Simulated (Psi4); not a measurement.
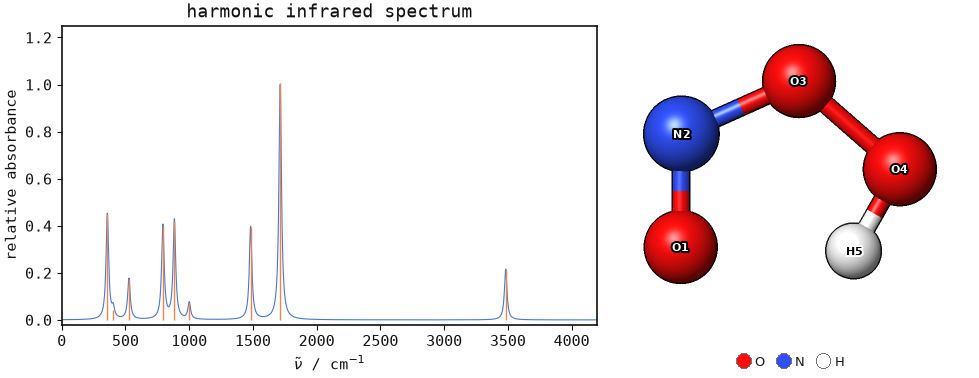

Infrared spectrum of NHO₃, SMILES O=NOO. Unscaled harmonic wavenumbers and double-harmonic intensities, PBE0/6-31+G(d) in Psi4 1.11, at a geometry relaxed at this level, isolated molecule. Lorentzian lines of 24 cm⁻¹ full width. Close modes add up in the curve.

Question: Which lines are the most intense?

Answer: 1714.2 cm⁻¹ (212.0 km/mol), 357.9 cm⁻¹ (95.0 km/mol) and 883.9 cm⁻¹ (89.0 km/mol).

Question: Which is the highest mode?

Answer: 3483.0 cm⁻¹ (45.8 km/mol).

Question: List the modes.

Answer:
```
  cm⁻¹  km/mol
 357.9    95.0
 403.8     8.7
 527.3    36.6
 793.7    84.6
 883.9    89.0
1000.2    15.1
1481.9    83.4
1714.2   212.0
3483.0    45.8
```

Caveats: double-zeta basis; one conformer of a flexible molecule.

Cost: the Psi4 run behind this (5 atoms in its input) took 2.7 min of wall time on one thread of Intel Xeon Platinum 8259CL (Skylake/Cascade Lake). The host was shared with other jobs.
